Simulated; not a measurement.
# STM images of two layers of Sc₂CCl₂ MXene

Constant-current images of two layers of Sc₂CCl₂ MXene, simulated with PBE-D3(BJ), 24 × 24 k-points in the plane, at a sample bias of −2.5 V and +2.5 V. Heights count from the topmost atom.

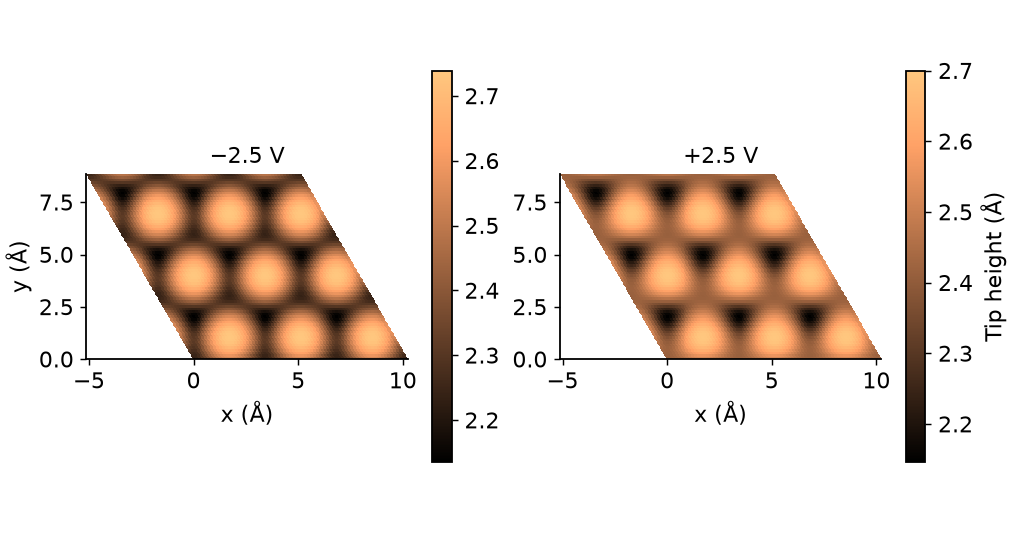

At −2.5 V, where electrons tunnel out of filled states of the sample, the tip stands highest over a Cl atom of the outermost layer, and its height varies by 0.60 Å. At +2.5 V, where electrons tunnel into empty states of the sample, the tip stands highest over a Cl atom of the outermost layer, and its height varies by 0.55 Å. Both polarities show the maximum at the same kind of site. The images rest on the density of states at the tip's centre (Tersoff–Hamann), without a real tip's shape or forces. The sheet is a model: the run doesn't tell whether it can be made.

The run (SCF and DOS, PBE-D3(BJ), Sc2CCl2, 10 atoms, k-mesh 24×24×1, cutoff 420 eV) took 37 s on 4 threads of Arm Neoverse V2, shared host.
